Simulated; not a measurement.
# VH5: one candidate of a structure search

Aim: relax a trial structure of VH5 and see where it ends.

Program: an electronic-structure code. Level of theory: DFT PBE, scalar-relativistic, plane waves, PAW. These are calculated values, not measurements.

2 further runs of the same task are left out: 1 that didn't finish, 1 set aside as unsound or not needed. Runs told in other sessions of the task aren't counted.

### 1 The starting structure

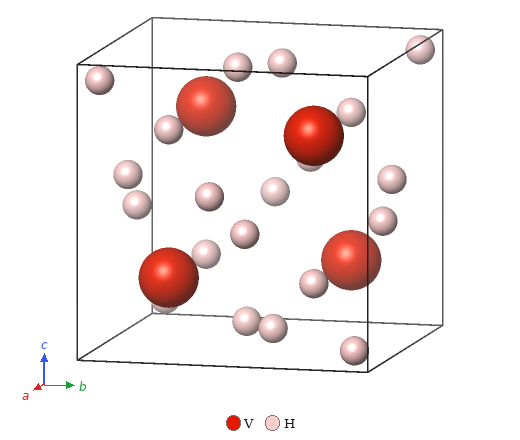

The starting structure, seen slightly off an axis (vanadium red, hydrogen pink). The cell drawn here is the conventional one.

Structure file:

```cif
data_structure
_symmetry_space_group_name_H-M 'F-43m'
_symmetry_Int_Tables_number 216
_cell_length_a 6.1489
_cell_length_b 6.1489
_cell_length_c 6.1489
_cell_angle_alpha 90.000
_cell_angle_beta 90.000
_cell_angle_gamma 90.000
_cell_volume 232.48
loop_
_atom_site_label
_atom_site_type_symbol
_atom_site_symmetry_multiplicity
_atom_site_Wyckoff_symbol
_atom_site_fract_x
_atom_site_fract_y
_atom_site_fract_z
_atom_site_occupancy
V1 V 4 d 0.25000 0.25000 0.75000 1
H1 H 16 e 0.43909 0.06091 0.43909 1
H2 H 4 c 0.25000 0.25000 0.25000 1
```

A structure generator made this guess: random cell by space group and Wyckoff sites (F-43m, No. 216). Lengths come from tabulated atomic sizes and are only a guess.

### 2 Probe: one point on a coarse mesh

Contents of input.yaml:

```yaml
crystal:
  lattice:
    - [0.0, 3.07443593, 3.07443593]
    - [3.07443593, 0.0, 3.07443593]
    - [3.07443593, 3.07443593, 0.0]
  atoms:
    - { symbol: V, position: [0.25, 0.25, 0.25], spin: 2.0 }
    - { symbol: H, position: [0.93908849, 0.93908849, 0.93908849] }
    - { symbol: H, position: [0.93908849, 0.93908849, 0.18273454] }
    - { symbol: H, position: [0.93908849, 0.18273454, 0.93908849] }
    - { symbol: H, position: [0.18273454, 0.93908849, 0.93908849] }
    - { symbol: H, position: [0.75, 0.75, 0.75] }
basis:
  ecutwfc: 420
kpoints:
  mp_grid: { grid: [6, 6, 6] }
hamiltonian:
  xc: pbe
scf:
  occupations: { method: gaussian, width: 0.1 }
  lower_state_search: "off"
output:
  forces: true
  stress: true
  eigenvalues: true
  populations: true
magnetization:
  spin_polarized: true
```

Launch:

```bash
dft run input.yaml --threads 1 --pin off --max-ram 2560MiB --backend cpu --events-out ev --progress --plain --runs-dir out
```

Standard output, shortened:

```text
[...]
SCF converged after 19 iterations
Magnetization: 2.0239 μB (10.0120 up, 7.9880 down)
Absolute magnetization: 3.0071 μB (∫|ρ↑−ρ↓|, with the PAW one-centre terms)
Spin contamination: 0.3158 ħ² per cell (⟨S²⟩ above its minimum at these occupations)
Per-site moments (μB) at R_I (Å): [(2.172539752318987, 1.0401595475604126), (-0.03905042819973293, 0.43698222599359426), (-0.03905042819973285, 0.43698222599359426), (-0.039050428199732846, 0.43698222599359426), (-0.039050428199732895, 0.43698222599359426), (0.016741601027950376, [...]
Free energy (F): -2981.822123 eV
[...]
E sigma→0 (E₀):  -2981.805677 eV
Entropy (-TS):   -0.032891 eV (-5.482 meV/atom)
Fermi energy:    2.874959 eV
[...]
--- Stress (GPa, compression-positive) ---
       -8.272215       0.000000      -0.000000
        0.000000      -8.272215       0.000000
       -0.000000       0.000000      -8.272215
  P = ⅓ Tr σ = -8.2722 GPa (-82.722 kbar)
--- Band table (eV; the first three rows and the last of 32) ---
  k-point 0 ↑: bands = ["-62.1251", "-35.9769", "-35.9769", "-35.9769", "-9.9760", "0.3229", "1.8075", "1.8075", "1.8075", "2.7184", "2.7184", "6.1869", "6.1981", "6.1981", "6.1981", "9.8155"]
[...]
--- Löwdin populations: 6 sites ---
  site symbol       q [e]    m [muB]
     0      V     12.4575     2.6617
     1      H      1.0258    -0.1562
     2      H      1.0258    -0.1562
     3      H      1.0258    -0.1562
     4      H      1.0258    -0.1562
     5      H      1.1509     0.0285
  spilling = 0.016015 (of n_electrons = 18.000000)
```

Run time: 3.5 s. Hardware: 1 thread of Intel Xeon Platinum 8488C (Sapphire Rapids), shared host; peak memory 0.37 GiB.

Site by site:

```tsv
atom	moment in the atom's sphere (μB)	Löwdin electrons
V1	2.17	12.46
H2	-0.04	1.03
H3	-0.04	1.03
H4	-0.04	1.03
H5	-0.04	1.03
H6	0.02	1.15
```

The Löwdin counts miss 0.29 of the 18 electrons, which the atomic orbitals do not span, so they are no charges.

From the probe: pressure -8.3 GPa, largest force 3.93 eV/Å, gap on this mesh none (metal). A cheap, loose relaxation comes first.

### 3 Rough relaxation on the coarse mesh

Changes to input.yaml since step 2:

```diff
@@ -28 +28,6 @@
   spin_polarized: true
+relax:
+  adjacent_minimum: "off"
+  f_tol: 0.04
+  max_steps: 70
+  cell: { stress_tol: 0.4 }
```

Launch:

```bash
dft run input.yaml --threads 1 --pin off --max-ram 2560MiB --backend cpu --events-out ev --progress --plain --runs-dir out
```

Standard output:

```text
Warning: RAYON_NUM_THREADS=1 ignored (pool sized by the plan → 1); use --threads N
Engine: dft, x86_64-unknown-linux-gnu
Pseudopotentials: kind: paw
Pseudopotential: V, paw, valence charge 13, recommended cutoff 420 eV (normal), V.paw
Pseudopotential: H, paw, valence charge 1, recommended cutoff 420 eV (normal), H.paw
Functional definition: PBE
  parameter kappa = 0.804
  parameter beta = 0.06672455060314922
  exchange = pbe_x(kappa = kappa, mu = beta*pi^2/3)
  correlation = pbe_c(beta = beta)
Crystal: 6 atoms, lattice volume = 58.120 Å³
Basis set: ecut = 420 eV, 1139 PW (Γ), exchange–correlation on 60×60×60 points (8 copies of the dense FFT grid, shifted against one another)
Bands: 16, of which v1, the nominal top of the filled ones, is band 9 counted from 1 (8 counted from 0)
Symmetry: 24 space group operations
Space group: F-43m (ITA 216), of the structure as read, at distance tolerance 3.9e-5 Å
Magnetic group: BNS 216.74 (UNI 1576), of the structure as read, at distance tolerance 3.9e-5 Å
k-points: 16 of 216 (time reversal used)
Non-local potential: V, projectors of the file, l = 0: 3, l = 1: 2, l = 2: 3, l = 3: 1
Non-local potential: H, projectors of the file, l = 0: 2, l = 1: 1
PAW form: soft (Blöchl's): semilocal exchange-correlation on the pseudo side does not see the compensation charge
PAW one-centre angular grid: V, 590 points (default); XC on 64 Gauss nodes
PAW one-centre angular grid: H, 110 points (default); XC on 64 Gauss nodes
Starting moments: Σ|m| = 2 μB on 1 of 6 sites
Initial wavefunctions: pseudopotential atomic-orbital guess
Functional: x = pbe(κ = 0.804, μ = 0.2195149727645171), c = pbe(β = 0.06672455060314922)
SCF iter   1: F=—  HF=-2981.849134 eV  |F-HF|=—  |Δ(HF+E_count)|=         —  Δρ=2.39e-2 (↑2.04e-2 ↓2.39e-2)  dr2=1.45e0  dr2_m=6.27e-2  M=1.930 μB ∫|m|=2.311 μB  β_m=1.00  ethr=3.10e-3  ⟨swp⟩=3.9  Hψ=2250  notcnv=0
preconditioner: auto → Kerker (q_TF=auto, 2.244 Å⁻¹)  [metal: Δε(μ)=0.005 eV  Ē_g=6.611 eV  σ=0.100 eV  W_gap=0.03  n_scr=14 (ndim 8)  ℏωp=15.4 eV  f_vac=0.000  D(μ)=6.36/eV (n_scr^D=64)]
spin=Collinear: Kerker preconditioning applied to the charge; magnetization (m = ρ↑ − ρ↓) channel mixes plain (no charge-response kernel on spin).
SCF iter   2: F=—  HF=-2981.889556 eV  |F-HF|=—  |Δ(HF+E_count)|=   4.04e-2  Δρ=3.08e-2 (↑3.08e-2 ↓1.16e-2)  dr2=6.76e-1  dr2_m=1.50e-1  M=2.181 μB ∫|m|=2.834 μB  β_m=1.00  ethr=3.10e-3  ⟨swp⟩=2.1  Hψ=947  notcnv=0  defer=28
SCF iter   3: F=—  HF=-2981.819279 eV  |F-HF|=—  |Δ(HF+E_count)|=   7.03e-2  Δρ=1.05e-2 (↑8.71e-3 ↓1.05e-2)  dr2=2.77e-1  dr2_m=8.47e-3  M=1.993 μB ∫|m|=2.843 μB  β_m=0.30  ethr=3.10e-3  ⟨swp⟩=2.2  Hψ=695  notcnv=0  defer=28
SCF iter   4: F=—  HF=-2981.791560 eV  |F-HF|=—  |Δ(HF+E_count)|=   2.77e-2  Δρ=7.16e-3 (↑7.16e-3 ↓2.62e-3)  dr2=4.44e-2  dr2_m=6.51e-3  M=2.008 μB ∫|m|=2.827 μB  β_m=0.30  ethr=1.54e-3  ⟨swp⟩=2.4  Hψ=992  notcnv=0  defer=29
SCF iter   5: F=—  HF=-2981.809117 eV  |F-HF|=—  |Δ(HF+E_count)|=   1.76e-2  Δρ=1.02e-2 (↑1.02e-2 ↓2.13e-3)  dr2=1.06e-1  dr2_m=1.12e-2  M=2.169 μB ∫|m|=2.968 μB  β_m=1.00  ethr=2.47e-4  ⟨swp⟩=2.6  Hψ=975  notcnv=0  defer=28
SCF iter   6: F=—  HF=-2981.807434 eV  |F-HF|=—  |Δ(HF+E_count)|=   1.68e-3  Δρ=4.22e-3 (↑4.22e-3 ↓2.84e-3)  dr2=6.11e-3  dr2_m=5.84e-3  M=2.034 μB ∫|m|=2.934 μB  β_m=0.30  ethr=2.47e-4  ⟨swp⟩=2.4  Hψ=845  notcnv=0  defer=28
SCF iter   7: F=—  HF=-2981.814297 eV  |F-HF|=—  |Δ(HF+E_count)|=   6.86e-3  Δρ=1.90e-3 (↑9.33e-4 ↓1.90e-3)  dr2=2.53e-3  dr2_m=7.25e-4  M=2.064 μB ∫|m|=2.966 μB  β_m=1.00  ethr=3.39e-5  ⟨swp⟩=1.0  Hψ=493  notcnv=0  defer=28
SCF iter   8: F=—  HF=-2981.819482 eV  |F-HF|=—  |Δ(HF+E_count)|=   5.18e-3  Δρ=7.62e-4 (↑7.62e-4 ↓5.95e-4)  dr2=8.32e-5  dr2_m=2.21e-4  M=2.034 μB ∫|m|=2.974 μB  β_m=0.30  ethr=1.40e-5  ⟨swp⟩=2.3  Hψ=687  notcnv=0  defer=28
SCF iter   9: F=—  HF=-2981.820668 eV  |F-HF|=—  |Δ(HF+E_count)|=   1.19e-3  Δρ=4.35e-4 (↑4.35e-4 ↓4.31e-4)  dr2=7.27e-5  dr2_m=7.92e-5  M=2.036 μB ∫|m|=2.981 μB  β_m=1.00  ethr=4.62e-7  ⟨swp⟩=2.2  Hψ=645  notcnv=0  defer=28
SCF iter  10: F=—  HF=-2981.821489 eV  |F-HF|=—  |Δ(HF+E_count)|=   8.22e-4  Δρ=2.88e-4 (↑2.88e-4 ↓2.09e-4)  dr2=3.10e-5  dr2_m=2.64e-5  M=2.026 μB ∫|m|=2.988 μB  β_m=0.30  ethr=4.04e-7  ⟨swp⟩=2.1  Hψ=756  notcnv=0  defer=28
SCF iter  11: F=—  HF=-2981.821763 eV  |F-HF|=—  |Δ(HF+E_count)|=   2.74e-4  Δρ=2.25e-4 (↑2.25e-4 ↓1.71e-4)  dr2=5.60e-6  dr2_m=1.97e-5  M=2.028 μB ∫|m|=2.992 μB  β_m=1.00  ethr=1.72e-7  ⟨swp⟩=2.2  Hψ=698  notcnv=0  defer=28
SCF iter  12: F=—  HF=-2981.821925 eV  |F-HF|=—  |Δ(HF+E_count)|=   1.62e-4  Δρ=1.23e-4 (↑1.23e-4 ↓1.04e-4)  dr2=6.42e-7  dr2_m=6.45e-6  M=2.025 μB ∫|m|=2.997 μB  β_m=0.30  ethr=3.11e-8  ⟨swp⟩=2.0  Hψ=784  notcnv=0  defer=28
Mixer restart at iter 12: flushing history
spin-set hold released at iteration 12 (settled: charge residual and site-moment steps within their bounds): the magnetisation degrees of freedom join the quasi-Newton model from the next iteration; the mixer history was flushed
SCF iter  13: F=—  HF=-2981.822006 eV  |F-HF|=—  |Δ(HF+E_count)|=   8.10e-5  Δρ=1.32e-4 (↑1.32e-4 ↓9.86e-5)  dr2=8.51e-7  dr2_m=6.44e-6  M=2.025 μB ∫|m|=2.999 μB  β_m=0.65  ethr=3.57e-9  ⟨swp⟩=2.0  Hψ=782  notcnv=0  defer=28
SCF iter  14: F=—  HF=-2981.822108 eV  |F-HF|=—  |Δ(HF+E_count)|=   1.02e-4  Δρ=1.52e-4 (↑1.52e-4 ↓5.03e-5)  dr2=3.92e-6  dr2_m=4.92e-6  M=2.025 μB ∫|m|=3.004 μB  β_m=0.82  ethr=3.57e-9  ⟨swp⟩=2.9  Hψ=826  notcnv=0  defer=28
SCF iter  15: F=—  HF=-2981.822116 eV  |F-HF|=—  |Δ(HF+E_count)|=   8.33e-6  Δρ=1.56e-4 (↑1.56e-4 ↓5.97e-5)  dr2=2.31e-5  dr2_m=2.81e-6  M=2.023 μB ∫|m|=3.004 μB  β_m=0.82  ethr=3.57e-9  ⟨swp⟩=2.0  Hψ=799  notcnv=0  defer=28
SCF iter  16: F=—  HF=-2981.822121 eV  |F-HF|=—  |Δ(HF+E_count)|=   4.87e-6  Δρ=6.97e-5 (↑6.97e-5 ↓1.08e-5)  dr2=2.05e-6  dr2_m=7.60e-7  M=2.024 μB ∫|m|=3.007 μB  β_m=0.91  ethr=3.57e-9  ⟨swp⟩=2.1  Hψ=790  notcnv=0  defer=28
SCF iter  17: F=—  HF=-2981.822123 eV  |F-HF|=—  |Δ(HF+E_count)|=   1.65e-6  Δρ=5.90e-5 (↑5.90e-5 ↓5.69e-6)  dr2=2.32e-6  dr2_m=5.18e-7  M=2.024 μB ∫|m|=3.007 μB  β_m=0.96  ethr=3.57e-9  ⟨swp⟩=2.0  Hψ=781  notcnv=0  defer=28
SCF iter  18: F=—  HF=-2981.822123 eV  |F-HF|=—  |Δ(HF+E_count)|=   8.86e-8  Δρ=1.04e-5 (↑1.04e-5 ↓4.59e-6)  dr2=1.16e-7  dr2_m=1.50e-8  M=2.024 μB ∫|m|=3.007 μB  β_m=0.98  ethr=3.57e-9  ⟨swp⟩=2.0  Hψ=754  notcnv=0  defer=28
SCF iter  19: F=-2981.822123 eV  HF=-2981.822123 eV  |F-HF|=5.82e-10  |Δ(HF+E_count)|=   2.24e-9  Δρ=9.51e-7 (↑7.68e-7 ↓9.51e-7)  dr2=4.29e-10  dr2_m=3.56e-10  M=2.024 μB ∫|m|=3.007 μB  ethr=5.56e-10  ⟨swp⟩=6.8  Hψ=1649  notcnv=0
SCF 1 converged in 19 iterations: F = -2981.822123 eV  dr2 = 4.29e-10
relax step   1: F+E_penalty+E_count = -2981.82212285 eV  Δ(F+E_penalty+E_count) = +0.000e0 eV  max|allowed force component| = 2.268e0 eV/Å  Δτ_max = 0.0000 Å  P = -8.272 GPa  Ω = 58.120 Å³  (19 SCF iters, dr2 threshold 1.00e-7 eV, accepted)
[... from here on, the SCF cycles and remarks between the steps are left out ...]
relax step   2: F+E_penalty+E_count = -2984.33070360 eV  Δ(F+E_penalty+E_count) = -2.509e0 eV  max|allowed force component| = 1.148e0 eV/Å  Δτ_max = 0.1738 Å  P = -15.614 GPa  Ω = 50.015 Å³  energy of the carried Pulay correction = +9.758e-3 eV  (9 SCF iters, dr2 threshold 6.00e-7 eV, accepted)
relax step   3: F+E_penalty+E_count = -2985.82076068 eV  Δ(F+E_penalty+E_count) = -1.490e0 eV  max|allowed force component| = 9.636e-1 eV/Å  Δτ_max = 0.1087 Å  P = -16.309 GPa  Ω = 42.681 Å³  energy of the carried Pulay correction = +1.995e-2 eV  (8 SCF iters, dr2 threshold 6.00e-7 eV, accepted)
relax step   4: F+E_penalty+E_count = -2987.10685976 eV  Δ(F+E_penalty+E_count) = -1.286e0 eV  max|allowed force component| = 6.366e-1 eV/Å  Δτ_max = 0.1337 Å  P = -13.003 GPa  Ω = 36.273 Å³  energy of the carried Pulay correction = +3.014e-2 eV  (8 SCF iters, dr2 threshold 6.00e-7 eV, accepted)
relax step   5: F+E_penalty+E_count = -2987.71758384 eV  Δ(F+E_penalty+E_count) = -6.107e-1 eV  max|allowed force component| = 3.684e-2 eV/Å  Δτ_max = 0.1352 Å  P = -3.030 GPa  Ω = 30.411 Å³  energy of the carried Pulay correction = +4.073e-2 eV  (14 SCF iters, dr2 threshold 6.00e-7 eV, accepted)
relax step   6: F+E_penalty+E_count = -2987.74189220 eV  Δ(F+E_penalty+E_count) = -2.431e-2 eV  max|allowed force component| = 1.707e-2 eV/Å  Δτ_max = 0.0028 Å  P = +0.540 GPa  Ω = 28.753 Å³  energy of the carried Pulay correction = +4.397e-2 eV  (19 SCF iters, dr2 threshold 6.00e-7 eV, accepted)
relax step   7: F+E_penalty+E_count = -2987.74166524 eV  Δ(F+E_penalty+E_count) = +2.270e-4 eV  max|allowed force component| = 1.773e-3 eV/Å  Δτ_max = 0.0021 Å  P = -0.384 GPa  Ω = 28.973 Å³  energy of the carried Pulay correction = +4.354e-2 eV  (6 SCF iters, dr2 threshold 6.00e-7 eV, accepted)
relax step   8: F+E_penalty+E_count = -2987.72789129 eV  Δ(F+E_penalty+E_count) = +1.377e-2 eV  max|allowed force component| = 2.103e-3 eV/Å  Δτ_max = 0.0000 Å  P = -0.589 GPa  Ω = 28.973 Å³  stress off target by 5.89e-1 GPa  SCF on the basis re-selected at this cell (its energy is not comparable with the rows above)  (6 SCF iters)
relax step   9: F+E_penalty+E_count = -2987.72849915 eV  Δ(F+E_penalty+E_count) = -6.079e-4 eV  max|allowed force component| = 9.770e-3 eV/Å  Δτ_max = 0.0017 Å  P = +0.085 GPa  Ω = 28.803 Å³  energy of the carried Pulay correction = +3.945e-4 eV  (7 SCF iters, dr2 threshold 6.00e-7 eV, accepted)
relax step  10: F+E_penalty+E_count = -2987.72820061 eV  Δ(F+E_penalty+E_count) = +2.985e-4 eV  max|allowed force component| = 9.823e-3 eV/Å  Δτ_max = 0.0000 Å  P = +0.084 GPa  Ω = 28.803 Å³  stress off target by 8.40e-2 GPa  SCF on the basis re-selected at this cell (its energy is not comparable with the rows above)  (3 SCF iters)
basis re-selected at this cell: Δ(F+E_penalty+E_count) = +2.985e-4 eV, ΔP = -0.001 GPa vs the last step (what re-selecting the basis moved, of the pressure what is left beyond the Pulay correction that the steps carried, after the strain that the cell walked since its last selection, with what the two solves' SCF thresholds leave and, on support functions, any second-order correction that the steps lacked; it is no measure of the basis error at this ecutwfc). This SCF's stress stands 8.40e-2 GPa from its target on what of the cell is left free (relax.cell.stress_tol is 4.00e-1 GPa) and its largest allowed force component is 9.82e-3 eV/Å (relax.f_tol is 4.00e-2 eV/Å): within both
SCF converged after 3 iterations
Magnetization: 0.6817 μB (9.3408 up, 8.6592 down)
Absolute magnetization: 0.8145 μB (∫|ρ↑−ρ↓|, with the PAW one-centre terms)
Spin contamination: 0.0093 ħ² per cell (⟨S²⟩ above its minimum at these occupations)
Per-site moments (μB) at R_I (Å): [(0.5779395569861266, 0.825718484190517), (-0.010110197550696767, 0.47772101660735267), (-0.010110197550696792, 0.4777210166073523), (-0.010110197550696748, 0.4777210166073525), (-0.010110197550696755, 0.4777210166073523), (-0.0034718441552328704, 0.4777210166073523)]
Free energy (F): -2987.728201 eV
Harris-Foulkes:  -2987.728201 eV  (|F-HF|=8.18e-9)
Internal energy: -2987.721137 eV  (E = F + TS)
E sigma→0 (E₀):  -2987.724669 eV
Entropy (-TS):   -0.007063 eV (-1.177 meV/atom)
Fermi energy:    10.253406 eV
--- Per-component energies (eV) ---
  E_band       = -228.825868
  E_kinetic    = 405.573243
  E_local      = -1247.851671  (includes V_loc(G=0)·N_el)
  E_nonlocal   = -37.332345
  E_hartree    = 538.629662
  E_xc         = -175.989806
  E_vxc        = -224.577644  (∫ρ·V_xc dr)
  E_paw        = -1115.817066  (= ΣΔE_a)
  E_vpaw       = -201.890354  (= ΣTr[D̂ρ^β])
  E_aug_tail   = -0.004987  (compensation charges beyond the density's cutoff)
  E_ewald      = -1354.928168
  E_smearing   = -0.007063  (= −TS)
  E_closure    = -0.000000  (closes the sum)
  Σ components = -2987.728201   (vs F -2987.728201, Δ=0.00e0)
--- Forces (eV/Å), atoms counted from 1 ---
  atom   1  V     -0.00000000     0.00000000     0.00000000
  atom   2  H     -0.00982273    -0.00982273    -0.00982273
  atom   3  H      0.00982273     0.00982273    -0.00982273
  atom   4  H      0.00982273    -0.00982273     0.00982273
  atom   5  H     -0.00982273     0.00982273     0.00982273
  atom   6  H     -0.00000000     0.00000000     0.00000000
  max |Σ_I F_I| component: 8.73e-17 eV/Å
--- Stress (GPa, compression-positive) ---
        0.083977      -0.000000      -0.000000
       -0.000000       0.083977       0.000000
       -0.000000      -0.000000       0.083977
  P = ⅓ Tr σ = 0.0840 GPa (0.840 kbar)
--- Band table (eV; the first three rows and the last of 32) ---
  k-point 0 ↑: bands = ["-54.8603", "-28.6824", "-28.6824", "-28.6824", "-4.3560", "7.7374", "7.7374", "7.7374", "9.6898", "9.6898", "11.9934", "13.0522", "13.0522", "13.0522", "17.1734", "21.4772"]
  k-point 1 ↑: bands = ["-54.8583", "-28.7053", "-28.6853", "-28.6853", "-3.8927", "6.2695", "7.6467", "7.6467", "9.5289", "9.5289", "10.7221", "13.6170", "13.6170", "15.0584", "17.1244", "21.3036"]
  k-point 2 ↑: bands = ["-54.8541", "-28.7510", "-28.6910", "-28.6910", "-2.6508", "3.5491", "7.2098", "7.2098", "9.9291", "9.9291", "10.5559", "13.7625", "14.1607", "14.1607", "20.0316", "20.3336"]
  k-point 15 ↓: bands = ["-54.1234", "-28.0397", "-28.0108", "-27.9993", "-0.5635", "1.1603", "7.2348", "7.4761", "9.8283", "11.2205", "11.6842", "11.6848", "12.1205", "16.9528", "18.0347", "21.8251"]
--- Relaxed structure (8 steps of the walk, 8 accepted, 2 SCFs on fresh bases) ---
  F+E_penalty+E_count = -2987.72820061 eV   max|allowed force component| = 9.823e-3 eV/Å   (the final SCF, on the basis selected at the relaxed cell)
  cell:  # Å, volume = 28.8026 Å³
    - [9.601691164676643e-34, 2.4329551230135693, 2.4329551230135698]
    - [2.4329551230135698, -3.918655829765761e-33, 2.4329551230135698]
    - [2.4329551230135698, 2.4329551230135693, 1.6177849670409663e-33]
  atoms:
    - { symbol: V, position: [0.25, 0.24999999999999994, 0.25] }
    - { symbol: H, position: [0.8874123205035519, 0.8874123205035512, 0.887412320503552] }
    - { symbol: H, position: [0.8874123205035518, 0.8874123205035513, 0.33776303848934464] }
    - { symbol: H, position: [0.8874123205035519, 0.3377630384893441, 0.887412320503552] }
    - { symbol: H, position: [0.33776303848934464, 0.8874123205035513, 0.8874123205035518] }
    - { symbol: H, position: [0.75, 0.7499999999999996, 0.75] }
--- Löwdin populations: 6 sites ---
  site symbol       q [e]    m [muB]
     0      V     12.4529     0.7906
     1      H      1.1385    -0.0254
     2      H      1.1385    -0.0254
     3      H      1.1385    -0.0254
     4      H      1.1385    -0.0254
     5      H      0.8228    -0.0045
  spilling = 0.009469 (of n_electrons = 18.000000)
```

Wall time 23 s (1 thread of Intel Xeon Platinum 8488C (Sapphire Rapids), shared host); peak memory 0.39 GiB.

Relaxation path:

```
step  energy from step 1 (eV/cell)  largest force component (eV/Å)  pressure (GPa)  volume (Å³)
   1                        0.0000                          2.2679           -8.27        58.12
   2                       -2.5086                          1.1484          -15.61        50.01
   3                       -3.9986                          0.9636          -16.31        42.68
   4                       -5.2847                          0.6366          -13.00        36.27
   5                       -5.8955                          0.0368           -3.03        30.41
   6                       -5.9198                          0.0171            0.54        28.75
   7                       -5.9195                          0.0018           -0.38        28.97
   8                       -5.9058                          0.0021           -0.59        28.97
   9                       -5.9064                          0.0098            0.08        28.80
  10                       -5.9061                          0.0098            0.08        28.80
```

Step 1 is the start. Steps 8, 10 each repeat the geometry before them on a plane-wave basis chosen anew, so the energy can jump there without any move.

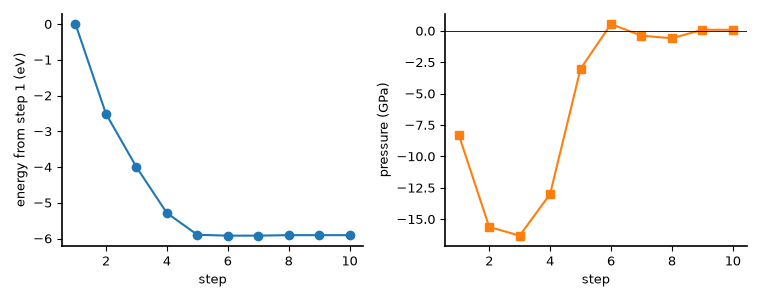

Energy and pressure along the relaxation.

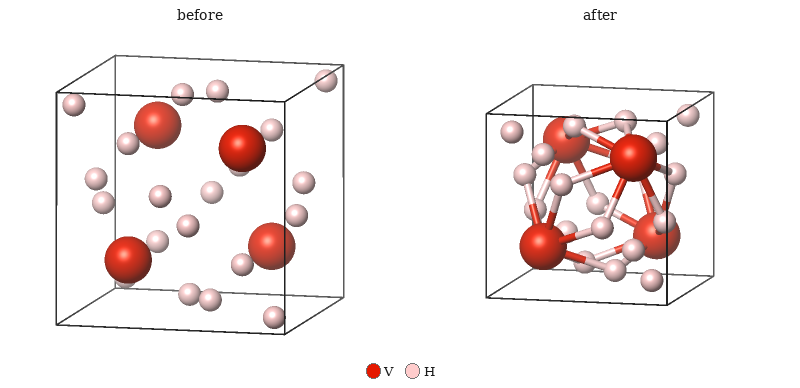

Before and after, at one scale.

Lengths and angles in the start's conventional setting:

|  | before | after | change |
| --- | --- | --- | --- |
| a (Å) | 6.149 | 4.866 | -20.9 % |
| b (Å) | 6.149 | 4.866 | -20.9 % |
| c (Å) | 6.149 | 4.866 | -20.9 % |
| volume (Å³/atom) | 9.69 | 4.80 | -50.4 % |
| shortest distance (Å) | 1.059 | 1.158 | +9.3 % |
| space group (0.01 Å) | F-43m | F-43m | same |

The run keeps the 24 symmetry operations of the start, so it could not have lowered the symmetry.

Site by site:

```tsv
atom	moment in the atom's sphere (μB)	Löwdin electrons
V1	0.58	12.45
H2	-0.01	1.14
H3	-0.01	1.14
H4	-0.01	1.14
H5	-0.01	1.14
H6	0.00	0.82
```

The Löwdin counts miss 0.17 of the 18 electrons, which the atomic orbitals do not span, so they are no charges.

(Continued in part 2 of 4.)
